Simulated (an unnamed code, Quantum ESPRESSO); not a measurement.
# Conductance against width: vacuum gaps between two Cu(111) faces, part 2 of 4

Aim: how the conductance falls as the barrier grows, for vacuum gaps between two Cu(111) faces.

Quantum ESPRESSO 7.5; plane-wave DFT, PBE, GBRV ultrasoft pseudopotentials; cross-check by the unnamed code with PAW datasets.

So far. Step 2 (Self-consistent run, 4 Å): The run needed 13 iterations to bring the estimated error under 1e-07 Ry; the largest force on any atom, held or free, is 0.07 eV/Å.

## Step 3: The open system, 4 Å

Level of this step: transmission by pwcond, lead and junction from one cell; plane-wave DFT, PBE, GBRV ultrasoft pseudopotentials (Quantum ESPRESSO).

prefixt takes both regions from one run: the lead from 0 to bdl, the scattering region from bdl to bds (units of alat). ikind = 1 puts the same lead on both sides. The program's T_tot counts both spins in a run without spin; the tables below give T per spin.

j0.cond.in

```
&inputcond
  outdir = './out'
  prefixt = 'j0.scf'
  tran_file = 'j0.cond.dat'
  bdl = 2.4494897430
  bds = 10.5355432286
  ikind = 1
  ewind = 4.0
  epsproj = 1e-05
  nz1 = 7
  energy0 = 0.4
  denergy = -0.4
/
10
  0.00000000 0.00000000 0.01562500
  0.00000000 0.12500000 0.09375000
  0.00000000 0.25000000 0.09375000
  0.00000000 0.37500000 0.09375000
  0.00000000 0.50000000 0.04687500
  0.12500000 0.25000000 0.09375000
  0.12500000 0.37500000 0.18750000
  0.12500000 0.50000000 0.18750000
  0.25000000 0.50000000 0.09375000
  0.25000000 0.62500000 0.09375000
3
```

On the command line:

```bash
$ OMP_NUM_THREADS=1 mpirun -n 4 pwcond.x -in j0.cond.in > j0.cond.out
```

The log of the run:

```text
[banner, memory and clock lines left out]
Program PWCOND v.7.5 starts

          URL

     ./out/j0.scf.save/

     IMPORTANT: XC functional enforced from input :
     Exchange-correlation= PBE
                           (   1   4   3   4   0   0   0)
     Any further DFT definition will be discarded
     Please, verify this is what you really want

     Check: negative core charge=   -0.000001
     Reading collected, re-writing distributed wavefunctions

===== INPUT FILE containing all the regions =====

     GEOMETRY:

     lattice parameter (alat)  =       4.8639  a.u.
     the volume                =    1049.8889 (a.u.)^3
     the cross section         =      20.4881 (a.u.)^2
     l of the unit cell        =      10.5355 (alat)
     number of atoms/cell      =           12
     number of atomic types    =            1

     crystal axes: (cart. coord. in units of alat)
               a(1) = (  1.0000  0.0000  0.0000 )
               a(2) = (  0.5000  0.8660  0.0000 )
               a(3) = (  0.0000  0.0000 10.5355 )

   Cartesian axes

     site n.     atom                  positions (alat units)
          1        Cu     tau(  1)=(  0.0000  0.0000 10.5355  )
          2        Cu     tau(  2)=(  0.5000  0.2887  0.8165  )
          3        Cu     tau(  3)=(  1.0000  0.5774  1.6330  )
          4        Cu     tau(  4)=(  0.0000  0.0000  2.4495  )
          5        Cu     tau(  5)=(  0.5000  0.2887  3.2660  )
          6        Cu     tau(  6)=(  1.0000  0.5774  4.0825  )
          7        Cu     tau(  7)=(  0.0000  0.0000  5.6366  )
          8        Cu     tau(  8)=(  0.5000  0.2887  6.4531  )
          9        Cu     tau(  9)=(  1.0000  0.5774  7.2696  )
         10        Cu     tau( 10)=(  0.0000  0.0000  8.0861  )
         11        Cu     tau( 11)=(  0.5000  0.2887  8.9026  )
         12        Cu     tau( 12)=(  1.0000  0.5774  9.7190  )

     nr1s                      =           20
     nr2s                      =           20
     nr3s                      =          216
     nr1sx                     =           20
     nr2sx                     =           20
     nr3sx                     =          216
     nr1                       =           24
     nr2                       =           24
     nr3                       =          240
     nr1x                      =           24
     nr2x                      =           24
     nr3x                      =          240

 _______________________________
  Radii of nonlocal spheres:

     type       ibeta     ang. mom.          radius (alat units)
       Cu         1         0                    0.3212
       Cu         2         0                    0.3212
       Cu         3         1                    0.3212
       Cu         4         1                    0.3212
       Cu         5         2                    0.3212
       Cu         6         2                    0.3212
----- General information -----

--- T calc. with identical leads (ikind=1) ---

     nrx                       =           20
     nry                       =           20
     nz1                       =            7

     energy0               =         4.0E-01
     denergy               =        -4.0E-01
     nenergy               =          3
     ecut2d                =         4.0E+01
     ewind                 =         4.0E+00
     epsproj               =         1.0E-05

     number of k_|| points=   10
                       cryst. coord.
        k(    1) = (   0.0000000   0.0000000), wk =   0.0156250
        k(    2) = (   0.0000000   0.1250000), wk =   0.0937500
        k(    3) = (   0.0000000   0.2500000), wk =   0.0937500
        k(    4) = (   0.0000000   0.3750000), wk =   0.0937500
        k(    5) = (   0.0000000   0.5000000), wk =   0.0468750
        k(    6) = (   0.1250000   0.2500000), wk =   0.0937500
        k(    7) = (   0.1250000   0.3750000), wk =   0.1875000
        k(    8) = (   0.1250000   0.5000000), wk =   0.1875000
        k(    9) = (   0.2500000   0.5000000), wk =   0.0937500
        k(   10) = (   0.2500000   0.6250000), wk =   0.0937500
----- Information about left/right lead -----

     nocros                   =           18
     noins                    =           36
     norb                     =           72
     norbf                    =          180
     nrz                      =           50

      iorb      type   ibeta   ang. mom.   m       position (alat)
        1        1       1        0        1   taunew(   1)=(  0.0000  0.0000  0.0000)
        2        1       2        0        1   taunew(   2)=(  0.0000  0.0000  0.0000)
        3        1       3        1        1   taunew(   3)=(  0.0000  0.0000  0.0000)
        4        1       3        1        2   taunew(   4)=(  0.0000  0.0000  0.0000)
        5        1       3        1        3   taunew(   5)=(  0.0000  0.0000  0.0000)
        6        1       4        1        1   taunew(   6)=(  0.0000  0.0000  0.0000)
        7        1       4        1        2   taunew(   7)=(  0.0000  0.0000  0.0000)
        8        1       4        1        3   taunew(   8)=(  0.0000  0.0000  0.0000)
        9        1       5        2        1   taunew(   9)=(  0.0000  0.0000  0.0000)
       10        1       5        2        2   taunew(  10)=(  0.0000  0.0000  0.0000)
       11        1       5        2        3   taunew(  11)=(  0.0000  0.0000  0.0000)
       12        1       5        2        4   taunew(  12)=(  0.0000  0.0000  0.0000)
       13        1       5        2        5   taunew(  13)=(  0.0000  0.0000  0.0000)
       14        1       6        2        1   taunew(  14)=(  0.0000  0.0000  0.0000)
       15        1       6        2        2   taunew(  15)=(  0.0000  0.0000  0.0000)
       16        1       6        2        3   taunew(  16)=(  0.0000  0.0000  0.0000)
       17        1       6        2        4   taunew(  17)=(  0.0000  0.0000  0.0000)
       18        1       6        2        5   taunew(  18)=(  0.0000  0.0000  0.0000)
       19        1       1        0        1   taunew(  19)=(  0.5000  0.2887  0.8165)
       20        1       2        0        1   taunew(  20)=(  0.5000  0.2887  0.8165)
       21        1       3        1        1   taunew(  21)=(  0.5000  0.2887  0.8165)
       22        1       3        1        2   taunew(  22)=(  0.5000  0.2887  0.8165)
       23        1       3        1        3   taunew(  23)=(  0.5000  0.2887  0.8165)
       24        1       4        1        1   taunew(  24)=(  0.5000  0.2887  0.8165)
       25        1       4        1        2   taunew(  25)=(  0.5000  0.2887  0.8165)
       26        1       4        1        3   taunew(  26)=(  0.5000  0.2887  0.8165)
[...]
116        1       4        1        3   taunew( 116)=(  0.0000  0.0000  5.6366)
      117        1       5        2        1   taunew( 117)=(  0.0000  0.0000  5.6366)
      118        1       5        2        2   taunew( 118)=(  0.0000  0.0000  5.6366)
      119        1       5        2        3   taunew( 119)=(  0.0000  0.0000  5.6366)
      120        1       5        2        4   taunew( 120)=(  0.0000  0.0000  5.6366)
      121        1       5        2        5   taunew( 121)=(  0.0000  0.0000  5.6366)
      122        1       6        2        1   taunew( 122)=(  0.0000  0.0000  5.6366)
      123        1       6        2        2   taunew( 123)=(  0.0000  0.0000  5.6366)
      124        1       6        2        3   taunew( 124)=(  0.0000  0.0000  5.6366)
      125        1       6        2        4   taunew( 125)=(  0.0000  0.0000  5.6366)
      126        1       6        2        5   taunew( 126)=(  0.0000  0.0000  5.6366)
      127        1       1        0        1   taunew( 127)=(  0.5000  0.2887  6.4531)
      128        1       2        0        1   taunew( 128)=(  0.5000  0.2887  6.4531)
      129        1       3        1        1   taunew( 129)=(  0.5000  0.2887  6.4531)
      130        1       3        1        2   taunew( 130)=(  0.5000  0.2887  6.4531)
      131        1       3        1        3   taunew( 131)=(  0.5000  0.2887  6.4531)
      132        1       4        1        1   taunew( 132)=(  0.5000  0.2887  6.4531)
      133        1       4        1        2   taunew( 133)=(  0.5000  0.2887  6.4531)
      134        1       4        1        3   taunew( 134)=(  0.5000  0.2887  6.4531)
      135        1       5        2        1   taunew( 135)=(  0.5000  0.2887  6.4531)
      136        1       5        2        2   taunew( 136)=(  0.5000  0.2887  6.4531)
      137        1       5        2        3   taunew( 137)=(  0.5000  0.2887  6.4531)
      138        1       5        2        4   taunew( 138)=(  0.5000  0.2887  6.4531)
      139        1       5        2        5   taunew( 139)=(  0.5000  0.2887  6.4531)
      140        1       6        2        1   taunew( 140)=(  0.5000  0.2887  6.4531)
      141        1       6        2        2   taunew( 141)=(  0.5000  0.2887  6.4531)
      142        1       6        2        3   taunew( 142)=(  0.5000  0.2887  6.4531)
      143        1       6        2        4   taunew( 143)=(  0.5000  0.2887  6.4531)
      144        1       6        2        5   taunew( 144)=(  0.5000  0.2887  6.4531)
      145        1       1        0        1   taunew( 145)=(  1.0000  0.5774  7.2696)
      146        1       2        0        1   taunew( 146)=(  1.0000  0.5774  7.2696)
      147        1       3        1        1   taunew( 147)=(  1.0000  0.5774  7.2696)
      148        1       3        1        2   taunew( 148)=(  1.0000  0.5774  7.2696)
      149        1       3        1        3   taunew( 149)=(  1.0000  0.5774  7.2696)
      150        1       4        1        1   taunew( 150)=(  1.0000  0.5774  7.2696)
      151        1       4        1        2   taunew( 151)=(  1.0000  0.5774  7.2696)
      152        1       4        1        3   taunew( 152)=(  1.0000  0.5774  7.2696)
      153        1       5        2        1   taunew( 153)=(  1.0000  0.5774  7.2696)
      154        1       5        2        2   taunew( 154)=(  1.0000  0.5774  7.2696)
      155        1       5        2        3   taunew( 155)=(  1.0000  0.5774  7.2696)
      156        1       5        2        4   taunew( 156)=(  1.0000  0.5774  7.2696)
      157        1       5        2        5   taunew( 157)=(  1.0000  0.5774  7.2696)
      158        1       6        2        1   taunew( 158)=(  1.0000  0.5774  7.2696)
      159        1       6        2        2   taunew( 159)=(  1.0000  0.5774  7.2696)
      160        1       6        2        3   taunew( 160)=(  1.0000  0.5774  7.2696)
      161        1       6        2        4   taunew( 161)=(  1.0000  0.5774  7.2696)
      162        1       6        2        5   taunew( 162)=(  1.0000  0.5774  7.2696)
      163        1       1        0        1   taunew( 163)=(  0.0000  0.0000  8.0861)
      164        1       2        0        1   taunew( 164)=(  0.0000  0.0000  8.0861)
      165        1       3        1        1   taunew( 165)=(  0.0000  0.0000  8.0861)
      166        1       3        1        2   taunew( 166)=(  0.0000  0.0000  8.0861)
      167        1       3        1        3   taunew( 167)=(  0.0000  0.0000  8.0861)
      168        1       4        1        1   taunew( 168)=(  0.0000  0.0000  8.0861)
      169        1       4        1        2   taunew( 169)=(  0.0000  0.0000  8.0861)
      170        1       4        1        3   taunew( 170)=(  0.0000  0.0000  8.0861)
      171        1       5        2        1   taunew( 171)=(  0.0000  0.0000  8.0861)
      172        1       5        2        2   taunew( 172)=(  0.0000  0.0000  8.0861)
      173        1       5        2        3   taunew( 173)=(  0.0000  0.0000  8.0861)
      174        1       5        2        4   taunew( 174)=(  0.0000  0.0000  8.0861)
      175        1       5        2        5   taunew( 175)=(  0.0000  0.0000  8.0861)
      176        1       6        2        1   taunew( 176)=(  0.0000  0.0000  8.0861)
      177        1       6        2        2   taunew( 177)=(  0.0000  0.0000  8.0861)
      178        1       6        2        3   taunew( 178)=(  0.0000  0.0000  8.0861)
      179        1       6        2        4   taunew( 179)=(  0.0000  0.0000  8.0861)
      180        1       6        2        5   taunew( 180)=(  0.0000  0.0000  8.0861)
 ngper, shell number =           61           9
 ngper, n2d =           61          56
---  E-Ef =    0.4000000  k =    0.0000000   0.0000000
---  ie =          1  ik =          1
 Nchannels of the left tip =            0
 Right moving states:
   k1(2pi/a)   k2(2pi/a)   E-Ef (eV)
 Left moving states:
   k1(2pi/a)   k2(2pi/a)   E-Ef (eV)

 to transmit
          E-Ef(ev), T =    0.4000000   0.0000000
---  E-Ef =    0.0000000  k =    0.0000000   0.0000000
---  ie =          2  ik =          1
 Nchannels of the left tip =            0
 Right moving states:
   k1(2pi/a)   k2(2pi/a)   E-Ef (eV)
 Left moving states:
   k1(2pi/a)   k2(2pi/a)   E-Ef (eV)

 to transmit
          E-Ef(ev), T =    0.0000000   0.0000000
---  E-Ef =   -0.4000000  k =    0.0000000   0.0000000
---  ie =          3  ik =          1
 Nchannels of the left tip =            0
 Right moving states:
   k1(2pi/a)   k2(2pi/a)   E-Ef (eV)
 Left moving states:
   k1(2pi/a)   k2(2pi/a)   E-Ef (eV)

 to transmit
          E-Ef(ev), T =   -0.4000000   0.0000000
 ngper, shell number =           61          34
 ngper, n2d =           61          60
[... further energies and points left out ...]
---  E-Ef =    0.4000000  k =    0.2500000   0.6250000
---  ie =          1  ik =         10
 Nchannels of the left tip =            0
 Right moving states:
   k1(2pi/a)   k2(2pi/a)   E-Ef (eV)
 Left moving states:
   k1(2pi/a)   k2(2pi/a)   E-Ef (eV)

 to transmit
          E-Ef(ev), T =    0.4000000   0.0000000
---  E-Ef =    0.0000000  k =    0.2500000   0.6250000
---  ie =          2  ik =         10
 Nchannels of the left tip =            0
 Right moving states:
   k1(2pi/a)   k2(2pi/a)   E-Ef (eV)
 Left moving states:
   k1(2pi/a)   k2(2pi/a)   E-Ef (eV)

 to transmit
          E-Ef(ev), T =    0.0000000   0.0000000
---  E-Ef =   -0.4000000  k =    0.2500000   0.6250000
---  ie =          3  ik =         10
 Nchannels of the left tip =            0
 Right moving states:
   k1(2pi/a)   k2(2pi/a)   E-Ef (eV)
 Left moving states:
   k1(2pi/a)   k2(2pi/a)   E-Ef (eV)

 to transmit
          E-Ef(ev), T =   -0.4000000   0.0000000
   T_tot     0.40000      0.43655E+00
   T_tot     0.00000      0.35899E+00
   T_tot    -0.40000      0.29042E+00

Note: The following floating-point exceptions are signalling: IEEE_UNDERFLOW_FLAG
Note: The following floating-point exceptions are signalling: IEEE_UNDERFLOW_FLAG
Note: The following floating-point exceptions are signalling: IEEE_UNDERFLOW_FLAG
Note: The following floating-point exceptions are signalling: IEEE_UNDERFLOW_FLAG
```

This step gave:

```
lead channels at the Fermi level, one spin : 0.8906
transmission at the Fermi level, one spin  : 0.1795
conductance                                : 0.1795 G₀
```

Per spin; mean over the k mesh across the current. The open channels, zone mean by energy, zero at the Fermi level:

| energy (eV) | open channels, zone mean |
| --- | --- |
| -0.400 | 0.797 |
| 0.000 | 0.891 |
| 0.400 | 0.891 |

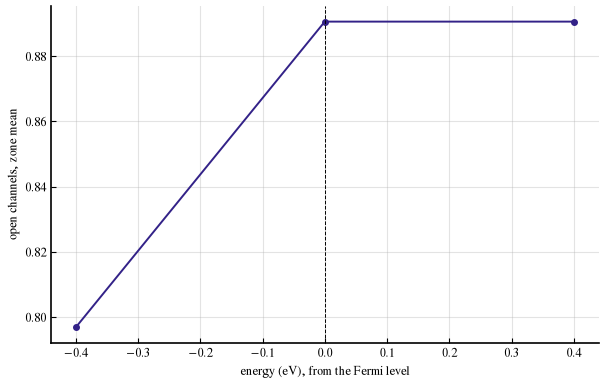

Open channels, zone mean, plotted against energy.

Per spin; mean over the k mesh across the current. Table of transmission, zone mean by energy, zero at the Fermi level:

| energy (eV) | transmission, zone mean |
| --- | --- |
| -0.400 | 0.145 |
| 0.000 | 0.179 |
| 0.400 | 0.218 |

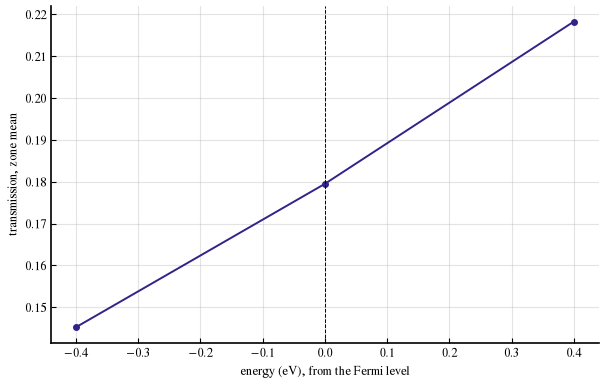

Transmission, zone mean, plotted against energy.

At 0.000 eV; k in fractions of b1, b2. Transmission by k point:

| k1 | k2 | weight | t | channels |
| --- | --- | --- | --- | --- |
| 0 | 0 | 0.01562 | 0 | 0 |
| 0 | 0.125 | 0.09375 | 0.8059 | 1 |
| 0 | 0.25 | 0.09375 | 0.2764 | 1 |
| 0 | 0.375 | 0.09375 | 0.1182 | 1 |
| 0 | 0.5 | 0.04688 | 0.02245 | 1 |
| 0.125 | 0.25 | 0.09375 | 0.3528 | 1 |
| 0.125 | 0.375 | 0.1875 | 0.1621 | 1 |
| 0.125 | 0.5 | 0.1875 | 0.009748 | 1 |
| 0.25 | 0.5 | 0.09375 | 0.006473 | 1 |
| 0.25 | 0.625 | 0.09375 | 0 | 0 |

(Continued in part 3 of 4.)

[Logs are printed without paths, hosts, clocks, repeated set-up lines and the standing remarks that a program may print on its own settings, such as how far it seeks lower states.]

[Hosts, paths, dates, database ids (printed as entryN), source tags and the programs' standing remarks are cut or masked in the printed files.]

[Maps of the electrostatic potential energy from the unnamed code leave out the sawtooth potential of an applied field or a dipole correction, so their vacuum need not be flat; planar profiles and work functions include it.]
